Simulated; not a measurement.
**Geometry relaxation of CH$_{3}$ClSiZn (part 1 of 2)**

The run: geometry relaxation of CH$_{3}$ClSiZn. Method and program: RKS PBE0/def2-SVPD.

It belongs to a series of runs on one base structure; here: end point A relaxed.

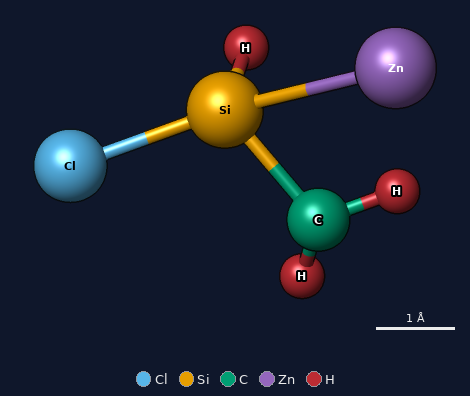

The input geometry (ball-and-stick view, seen at a tilt). Sticks mark near contacts. Bond lengths as drawn: Cl–Si 2.13 Å, C–H 1.09 Å, C–Si 1.87 Å, H–Si 1.47 Å and Si–Zn 2.58 Å.

## Input file
```yaml
crystal:
  periodic: [false, false, false]
  atoms:
    - { symbol: Cl, position_ang: [1.1972, -1.8974, -1.5423] }
    - { symbol: Si, position_ang: [0.1333, -0.9148, 0.0185] }
    - { symbol: C, position_ang: [0.2932, 0.9402, -0.1509] }
    - { symbol: Zn, position_ang: [-0.0119, 0.3636, 2.2521] }
    - { symbol: H, position_ang: [-1.2876, -1.2712, -0.0528] }
    - { symbol: H, position_ang: [0.0523, 1.2685, -1.1666] }
    - { symbol: H, position_ang: [-0.3153, 1.4431, 0.5964] }
basis:
  gaussian: { orbitals: def2-SVPD }
hamiltonian:
  xc: pbe0
relax:
  f_tol: 0.015
  max_steps: 40
output:
  orbitals: {}
```

Run on 2 threads of Arm Neoverse V2, 24 GiB of memory available, shared host.

Launch command:
```bash
dft run input.yaml --threads 2 --pin off --max-ram 3072MiB --backend cpu --events-out ev --progress --plain --runs-dir out
```

## What the program printed
```
The last accepted step is kept in [file] (removed where the run ends without a failure and the disk answers)
Engine: dft, aarch64-unknown-linux-gnu
Functional definition: PBE0
  parameter a = 0.25
  parameter kappa = 0.804
  parameter beta = 0.06672455060314922
  exchange = (1 - a)*pbe_x(kappa = kappa, mu = beta*pi^2/3) + a*exact_x
  correlation = pbe_c(beta = beta)
1299 factors; integrals over basis functions are off by at most 5.1e-4 eV
mean field evaluation 1: about -69863.3746 eV, gradient 6.3e1 eV
mean field evaluation 2: about -69791.9987 eV, gradient 1.3e2 eV
mean field evaluation 4: about -69873.0384 eV, gradient 1.9e1 eV
mean field evaluation 8: about -69874.3087 eV, gradient 2.6e-1 eV
mean field evaluation 16: about -69874.3232 eV, gradient 8.9e-4 eV
mean field -69874.32315986 eV, -2567.8340136074 hartree, gradient 8.1e-5 eV, S^2 0.000000; 0 other end points of the search recorded, 0 dependent functions left out
the calculation of the forces begins
reference -69874.32319775 eV, -2567.8340150000 hartree; 35, 35 occupied and 94, 94 virtual orbitals, 1299 factors
relax step   1: F+E_penalty+E_count = -69874.32315986 eV  Δ(F+E_penalty+E_count) = +0.000e0 eV  max|allowed force component| = 2.667e0 eV/Å  Δτ_max = 0.0000 Å  (32 SCF iters, accepted)
these checks for a lower state are left out or cut short: starts, cluster_reference, orbital_swaps, neighbouring_geometries, increment
1299 factors; integrals over basis functions are off by at most 4.8e-4 eV
mean field -69875.02033393 eV, -2567.8596342819 hartree, gradient 1.1e-5 eV, S^2 0.000000; 0 other end points of the search recorded, 0 dependent functions left out
[... from here on the field's lines of each further geometry are left out, up to the last ...]
relax step   2: F+E_penalty+E_count = -69875.02033393 eV  Δ(F+E_penalty+E_count) = -6.972e-1 eV  max|allowed force component| = 1.652e0 eV/Å  Δτ_max = 0.1962 Å  (39 SCF iters, accepted)
relax step   3: F+E_penalty+E_count = -69875.46203969 eV  Δ(F+E_penalty+E_count) = -4.417e-1 eV  max|allowed force component| = 2.898e0 eV/Å  Δτ_max = 0.1951 Å  (36 SCF iters, accepted)
relax step   4: F+E_penalty+E_count = -69875.72707376 eV  Δ(F+E_penalty+E_count) = -2.650e-1 eV  max|allowed force component| = 1.157e0 eV/Å  Δτ_max = 0.1971 Å  (31 SCF iters, accepted)
relax step   5: F+E_penalty+E_count = -69875.91592599 eV  Δ(F+E_penalty+E_count) = -1.889e-1 eV  max|allowed force component| = 5.719e-1 eV/Å  Δτ_max = 0.2000 Å  (36 SCF iters, accepted)
relax step   6: F+E_penalty+E_count = -69876.01175615 eV  Δ(F+E_penalty+E_count) = -9.583e-2 eV  max|allowed force component| = 4.397e-1 eV/Å  Δτ_max = 0.1997 Å  (31 SCF iters, accepted)
relax step   7: F+E_penalty+E_count = -69876.08146580 eV  Δ(F+E_penalty+E_count) = -6.971e-2 eV  max|allowed force component| = 6.104e-1 eV/Å  Δτ_max = 0.1939 Å  (31 SCF iters, accepted)
relax step   8: F+E_penalty+E_count = -69876.14178305 eV  Δ(F+E_penalty+E_count) = -6.032e-2 eV  max|allowed force component| = 2.441e-1 eV/Å  Δτ_max = 0.1993 Å  (31 SCF iters, accepted)
relax step   9: F+E_penalty+E_count = -69876.18821442 eV  Δ(F+E_penalty+E_count) = -4.643e-2 eV  max|allowed force component| = 1.370e-1 eV/Å  Δτ_max = 0.1974 Å  (30 SCF iters, accepted)
relax step  10: F+E_penalty+E_count = -69876.24074021 eV  Δ(F+E_penalty+E_count) = -5.253e-2 eV  max|allowed force component| = 2.380e-1 eV/Å  Δτ_max = 0.1952 Å  (33 SCF iters, accepted)
relax step  11: F+E_penalty+E_count = -69876.28143335 eV  Δ(F+E_penalty+E_count) = -4.069e-2 eV  max|allowed force component| = 1.946e-1 eV/Å  Δτ_max = 0.1948 Å  (32 SCF iters, accepted)
relax step  12: F+E_penalty+E_count = -69876.28798054 eV  Δ(F+E_penalty+E_count) = -6.547e-3 eV  max|allowed force component| = 2.926e-1 eV/Å  Δτ_max = 0.1880 Å  (31 SCF iters, accepted)
relax step  13: F+E_penalty+E_count = -69876.29306724 eV  Δ(F+E_penalty+E_count) = -5.087e-3 eV  max|allowed force component| = 1.173e-1 eV/Å  Δτ_max = 0.0557 Å  (32 SCF iters, accepted)
relax step  14: F+E_penalty+E_count = -69876.29353331 eV  Δ(F+E_penalty+E_count) = -4.661e-4 eV  max|allowed force component| = 7.326e-2 eV/Å  Δτ_max = 0.0235 Å  (34 SCF iters, accepted)
relax step  15: F+E_penalty+E_count = -69876.29322514 eV  Δ(F+E_penalty+E_count) = +3.082e-4 eV  max|allowed force component| = 6.091e-2 eV/Å  Δτ_max = 0.0250 Å  (33 SCF iters, rejected (line search))
the calculation of the forces begins
reference -69876.29421734 eV, -2567.9064486338 hartree; 35, 35 occupied and 94, 94 virtual orbitals, 1297 factors
relax step  16: F+E_penalty+E_count = -69876.29417968 eV  Δ(F+E_penalty+E_count) = -6.464e-4 eV  max|allowed force component| = 4.358e-3 eV/Å  Δτ_max = 0.0113 Å  (34 SCF iters, accepted)
```

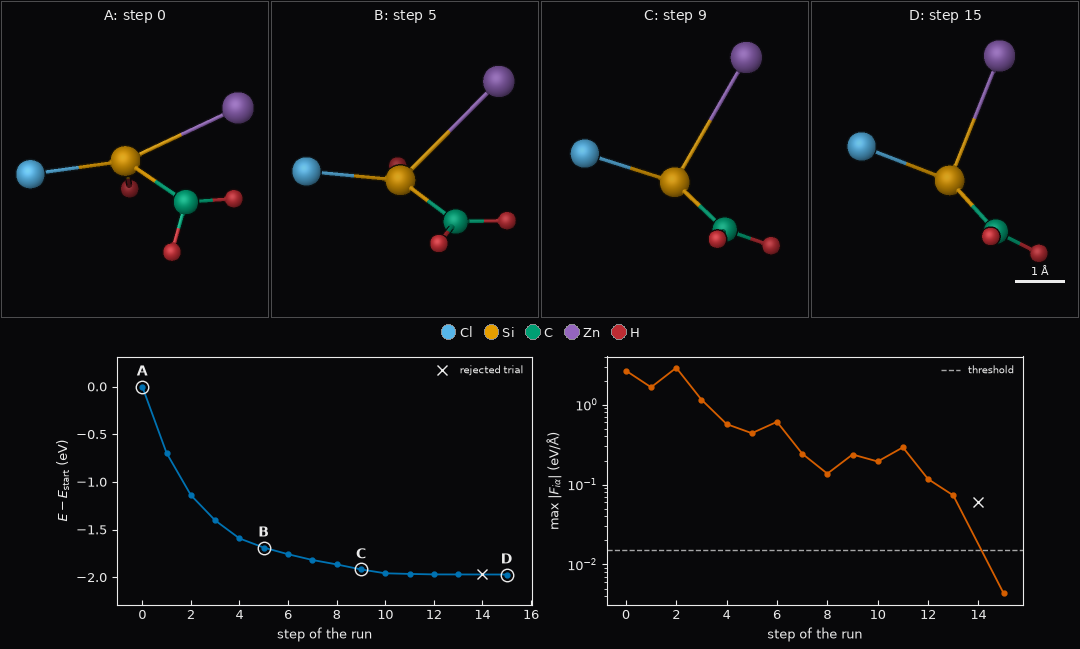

Frames of the relaxation (ball-and-stick view, seen at a tilt) above the curves, on which the letters mark them (the first geometry is step 0 here and step 1 in the log).

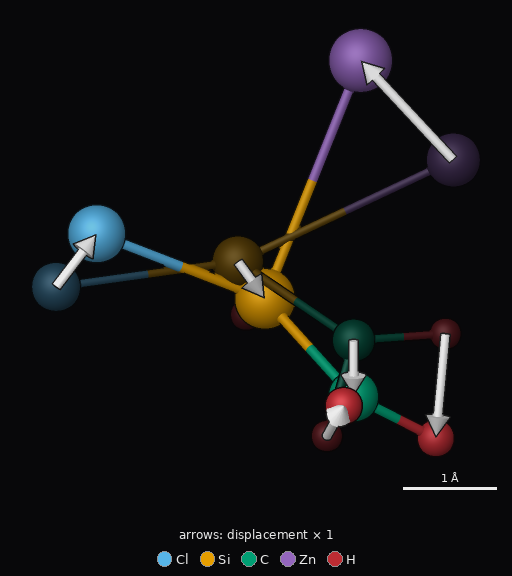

Start (faint) and end (solid) with the displacements as white arrows, at true length (ball-and-stick view, seen at a tilt). The two geometries are laid on each other by the best rigid fit. Zn4 moves most after the best rigid fit: 1.47 Å. By element the largest moves are Zn 1.47 Å, H 1.15 Å, Cl 0.73 Å, C 0.64 Å, Si 0.50 Å. Among the contacts that change: Si2–Zn4 2.578 → 2.780 Å, Si2–C3 1.870 → 1.714 Å, Cl1–Si2 2.129 → 2.076 Å, Si2–H5 1.467 → 1.482 Å. Among the angles that change: Cl1–Si2–Zn4 153.2° → 90.2°, C3–Si2–Zn4 65.9° → 110.5°, C3–Si2–H5 108.6° → 123.7°. Over 15 geometry steps the energy falls by 1.971 eV. Largest force component: 2.7 eV/Å at the start, 0.0044 eV/Å at the end. The line search rejected the trial step at point 14 (counted from 0) and went back. (Atoms are counted from 1 in the order of the input.)

```
1297 factors; integrals over basis functions are off by at most 3.7e-4 eV
mean field -69876.29417968 eV, -2567.9064472498 hartree, gradient 1.3e-5 eV, S^2 0.000000; 1 other end points of the search recorded, 0 dependent functions left out
the calculation of the forces begins
reference -69876.29421734 eV, -2567.9064486338 hartree; 35, 35 occupied and 94, 94 virtual orbitals, 1297 factors
Total energy: -69876.29421734 eV, -2567.9064486338 hartree
Atom 0 at     1.220354    -1.905283    -0.779585 Å, force    -0.001847     0.001299     0.003122 eV/Å
Atom 1 at    -0.190358    -0.537980    -0.107261 Å, force     0.004358     0.001800    -0.000665 eV/Å
Atom 2 at    -0.113063     1.106719    -0.583709 Å, force    -0.002850    -0.000000     0.000495 eV/Å
Atom 3 at     0.742212    -0.842268     2.493427 Å, force     0.001069     0.000690    -0.003282 eV/Å
Atom 4 at    -1.454027    -1.243762     0.209699 Å, force    -0.001409     0.000294    -0.001908 eV/Å
Atom 5 at     0.792979     1.581297    -0.963545 Å, force     0.000941    -0.003038     0.001189 eV/Å
Atom 6 at    -0.936896     1.773275    -0.314626 Å, force    -0.000262    -0.001044     0.001048 eV/Å
Dipole moment:    -0.075711     0.035330     0.400634 e Å
```

## Trajectory as extended XYZ (Å, eV, eV/Å), 16 frames, from step=1 to step=16
```
7
Properties=species:S:1:pos:R:3:forces:R:3 step=1 energy=-69874.32316
Cl    1.1972   -1.8974   -1.5423   -0.3738   0.2002   0.8125
Si    0.1333   -0.9148    0.0185    0.5136   2.6670  -0.8779
C     0.2932    0.9402   -0.1509   -0.5225  -2.5043  -0.8673
Zn   -0.0119    0.3636    2.2521    0.0094  -0.7032   0.3577
H    -1.2876   -1.2712   -0.0528   -0.2240  -0.9342   0.2683
H     0.0523    1.2685   -1.1666    0.5752   0.3472  -0.3129
H    -0.3153    1.4431    0.5964    0.0221   0.9273   0.6195
7
Properties=species:S:1:pos:R:3:forces:R:3 step=2 energy=-69875.02033
Cl    1.1807   -1.8914   -1.4693   -0.1462   0.0134   0.3411
Si    0.0827   -0.8461   -0.0218   -0.3409   1.6522  -0.6168
C     0.2242    0.9478   -0.2153   -1.2132  -0.8046  -0.1787
Zn   -0.0268    0.2403    2.2742   -0.0153  -0.4715   0.3710
H    -1.2928   -1.4539    0.0186    0.4894  -0.3947   0.2865
H     0.1259    1.3700   -1.2369    0.5928   0.0268   0.3603
H    -0.2326    1.5653    0.6049    0.6333  -0.0216  -0.5634
7
Properties=species:S:1:pos:R:3:forces:R:3 step=3 energy=-69875.46204
Cl    1.1518   -1.8833   -1.4186   -0.0372   0.0114   0.0386
Si    0.0134   -0.7503   -0.0889   -0.8719  -1.2550  -0.1320
C     0.0553    0.9434   -0.2873   -0.1675   2.8977  -0.6408
Zn   -0.0457    0.1032    2.3338   -0.0066  -0.2641   0.4750
H    -1.2402   -1.6051    0.1300    0.7917   0.2546   0.1420
H     0.2815    1.4579   -1.2915   -0.0016  -0.7489   1.4796
H    -0.1549    1.6663    0.5769    0.2931  -0.8958  -1.3623
7
Properties=species:S:1:pos:R:3:forces:R:3 step=4 energy=-69875.72707
Cl    1.1190   -1.8632   -1.4144   -0.0339  -0.0101  -0.0076
Si   -0.0355   -0.7200   -0.1094   -0.4099   0.2401  -0.3016
C    -0.0265    1.0102   -0.3681    0.4273   0.8015  -0.4483
Zn   -0.0647   -0.0644    2.4357    0.0536  -0.0746   0.3522
H    -1.1765   -1.6511    0.2464    0.4324   0.3528  -0.0260
H     0.4118    1.4840   -1.3081   -0.3754  -0.7165   1.1573
H    -0.1664    1.7365    0.4723   -0.0941  -0.5931  -0.7260
7
Properties=species:S:1:pos:R:3:forces:R:3 step=5 energy=-69875.91593
Cl    1.1207   -1.8579   -1.4001   -0.0110   0.0009  -0.0736
Si   -0.0812   -0.6685   -0.2070   -0.3398  -0.0626   0.0416
C    -0.0341    1.0424   -0.4029    0.2187  -0.3516  -0.3222
Zn    0.0480   -0.1240    2.5661    0.0724  -0.0849   0.2184
H    -1.1793   -1.5701    0.2586    0.2183   0.1781   0.0218
H     0.5411    1.4085   -1.2730   -0.1229   0.2227   0.5719
H    -0.3541    1.7015    0.4127   -0.0357   0.0973  -0.4579
```

The PBE0/def2-SVPD relaxation behind this (7 atoms in its input) took 76 s (wall time) on 2 threads of Arm Neoverse V2. The machine was shared with other jobs. The program was a development build.
